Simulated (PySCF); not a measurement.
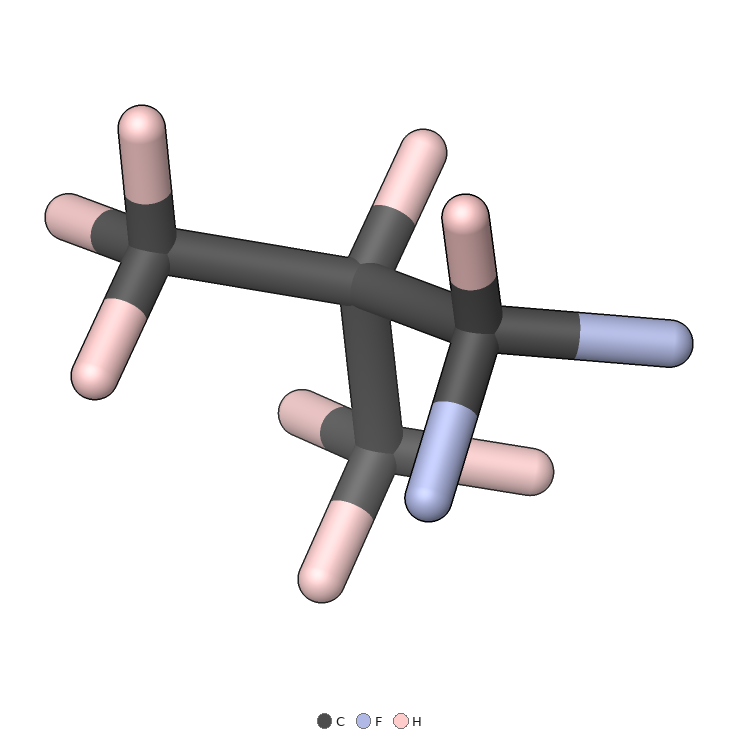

Geometry: an end point of a reaction path computed with GFN2-xTB. Properties computed with PBE0/pcSseg-1, gas phase (PySCF 2.14.0).

What does the calculation give?

The species is C₄H₈F₂ (`CC(C)C(F)F`).
- dipole moment: 2.17 D
- HOMO energy (Kohn–Sham orbital): −9.16 eV
- LUMO energy (Kohn–Sham orbital): 1.38 eV
- HOMO–LUMO gap: 10.54 eV

The PBE0/pcSseg-1 NMR shielding run behind this (14 atoms in its input) took 11 s of wall time on one thread of Arm Neoverse V2, with a peak memory of 0.8 GiB. The host was shared, so the time is rough.
